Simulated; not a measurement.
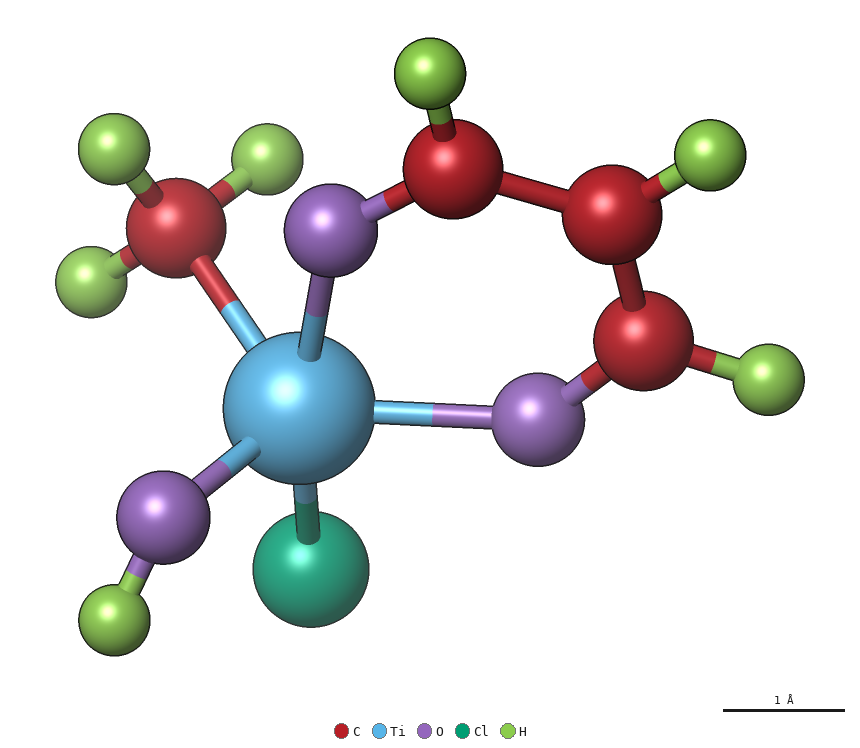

The structure as it stands in the input.

Input:

```yaml
crystal:
  periodic: [false, false, false]
  atoms:
    - {symbol: C, position_ang: [1.183199, -1.395841, -1.389475]}
    - {symbol: Ti, position_ang: [1.073307, 0.308219, -0.216533]}
    - {symbol: O, position_ang: [2.302659, 0.237667, 1.072373]}
    - {symbol: Cl, position_ang: [2.110656, 1.582799, -1.747559]}
    - {symbol: O, position_ang: [-0.458454, 1.571268, -0.209566]}
    - {symbol: C, position_ang: [-1.648776, 1.530982, 0.225330]}
    - {symbol: C, position_ang: [-2.216133, 0.469521, 0.904715]}
    - {symbol: C, position_ang: [-1.446778, -0.653965, 1.199683]}
    - {symbol: O, position_ang: [-0.251695, -0.819961, 0.850141]}
    - {symbol: H, position_ang: [2.127694, -1.407300, -1.934444]}
    - {symbol: H, position_ang: [1.075218, -2.289442, -0.774659]}
    - {symbol: H, position_ang: [0.353855, -1.332332, -2.103532]}
    - {symbol: H, position_ang: [3.155720, 0.677023, 1.087769]}
    - {symbol: H, position_ang: [-2.248070, 2.429258, 0.043785]}
    - {symbol: H, position_ang: [-3.239571, 0.530028, 1.245089]}
    - {symbol: H, position_ang: [-1.895833, -1.460623, 1.791280]}
basis:
  gaussian: {orbitals: "6-31G*"}
hamiltonian: {xc: {name: r2SCAN}}
md: {timestep: 1 fs, n_steps: 20, ensemble: nvt_nose_hoover, temperature: 1500, initial_velocities: maxwell_boltzmann, seed: 89}
```

Command:

```sh
dft run in.yaml --threads 4 --pin off --events-out ev --progress --plain --max-ram 66560MiB --backend cpu
```

Output (its end):

```
mean field -46035.30651694 eV, -1691.7663106460 hartree, gradient 2.5e-5 eV, S^2 0.000000; 0 other end points of the search recorded, 0 dependent functions left out
the calculation of the forces begins
reference -46035.30654601 eV, -1691.7663117144 hartree; 47, 47 occupied and 127, 127 virtual orbitals, 2006 factors
md step    17: t =    17.00 fs  T =   695.9 K  F+E_penalty+E_count = -46035.30651694 eV  E_kin = 1.259412 eV  conserved = -46034.06088836 eV  (37 SCF iters)
these checks for a lower state are left out or cut short: starts, cluster_reference, orbital_swaps, neighbouring_geometries, increment
2006 factors; their error is unknown
mean field -46035.35236116 eV, -1691.7679953900 hartree, gradient 2.6e-5 eV, S^2 0.000000; 0 other end points of the search recorded, 0 dependent functions left out
the calculation of the forces begins
reference -46035.35239028 eV, -1691.7679964601 hartree; 47, 47 occupied and 127, 127 virtual orbitals, 2006 factors
md step    18: t =    18.00 fs  T =   720.5 K  F+E_penalty+E_count = -46035.35236116 eV  E_kin = 1.303874 eV  conserved = -46034.06397095 eV  (38 SCF iters)
these checks for a lower state are left out or cut short: starts, cluster_reference, orbital_swaps, neighbouring_geometries, increment
2006 factors; their error is unknown
mean field -46035.27680790 eV, -1691.7652188589 hartree, gradient 2.3e-5 eV, S^2 0.000000; 0 other end points of the search recorded, 0 dependent functions left out
the calculation of the forces begins
reference -46035.27683703 eV, -1691.7652199293 hartree; 47, 47 occupied and 127, 127 virtual orbitals, 2006 factors
md step    19: t =    19.00 fs  T =   695.0 K  F+E_penalty+E_count = -46035.27680790 eV  E_kin = 1.257724 eV  conserved = -46034.03640423 eV  (37 SCF iters)
these checks for a lower state are left out or cut short: starts, cluster_reference, orbital_swaps, neighbouring_geometries, increment
2006 factors; their error is unknown
mean field -46035.44413694 eV, -1691.7713680879 hartree, gradient 2.3e-5 eV, S^2 0.000000; 0 other end points of the search recorded, 0 dependent functions left out
the calculation of the forces begins
reference -46035.44416606 eV, -1691.7713691579 hartree; 47, 47 occupied and 127, 127 virtual orbitals, 2006 factors
2006 factors; their error is unknown
mean field -46035.44413694 eV, -1691.7713680879 hartree, gradient 3.0e-5 eV, S^2 0.000000; 1 other end points of the search recorded, 0 dependent functions left out
the calculation of the forces begins
reference -46035.44416606 eV, -1691.7713691579 hartree; 47, 47 occupied and 127, 127 virtual orbitals, 2006 factors
md step    20: t =    20.00 fs  T =   787.2 K  F+E_penalty+E_count = -46035.44413694 eV  E_kin = 1.424498 eV  conserved = -46034.03902829 eV  (27 SCF iters)
Total energy: -46035.44416606 eV, -1691.7713691579 hartree
Atom 0 at     1.084347    -1.450666    -1.129996 Å, force    -0.613758     2.963388    -2.137740 eV/Å
Atom 1 at     1.014900     0.360074    -0.204839 Å, force     1.410502     0.199013    -0.219925 eV/Å
Atom 2 at     2.242925     0.184186     1.074683 Å, force    -2.799257     1.334239     1.271121 eV/Å
Atom 3 at     2.237775     1.643727    -1.874357 Å, force    -0.691221    -0.743037     0.850560 eV/Å
Atom 4 at    -0.403138     1.588983    -0.030383 Å, force    -1.240498     0.954250    -0.500078 eV/Å
Atom 5 at    -1.666705     1.533045     0.191407 Å, force    -1.111050    -2.592633     1.850073 eV/Å
Atom 6 at    -2.234312     0.385685     0.930883 Å, force     0.020697     3.306309    -2.260643 eV/Å
Atom 7 at    -1.450381    -0.708113     1.125710 Å, force     1.965860    -0.883739     0.440101 eV/Å
Atom 8 at    -0.223428    -0.856569     0.790788 Å, force    -0.488498     0.463186     0.391118 eV/Å
Atom 9 at     1.350378    -1.130617    -2.112412 Å, force     1.405523     0.349621    -1.087022 eV/Å
Atom 10 at     1.781311    -2.037956    -0.678919 Å, force     1.866857    -2.153000     1.345980 eV/Å
Atom 11 at     0.158891    -1.833169    -1.382254 Å, force    -2.289041    -1.577765     0.492339 eV/Å
Atom 12 at     3.017979    -0.134201     0.704157 Å, force     3.170920    -1.111309    -1.173970 eV/Å
Atom 13 at    -2.328763     2.342080    -0.168633 Å, force     0.485044    -0.033051     0.212944 eV/Å
Atom 14 at    -3.284029     0.322598     1.180883 Å, force    -0.169625     0.284405    -0.016857 eV/Å
Atom 15 at    -1.791219    -1.565733     1.659823 Å, force    -0.922455    -0.759877     0.542000 eV/Å
Dipole moment:    -1.091347    -0.413106     0.446966 e Å
```

The calculation finished and met its thresholds.

Time and hardware: the run behind this (16 atoms in its input) needed 2 min on 4 threads of AMD EPYC 7R13. The host was shared, and the program was a development build.
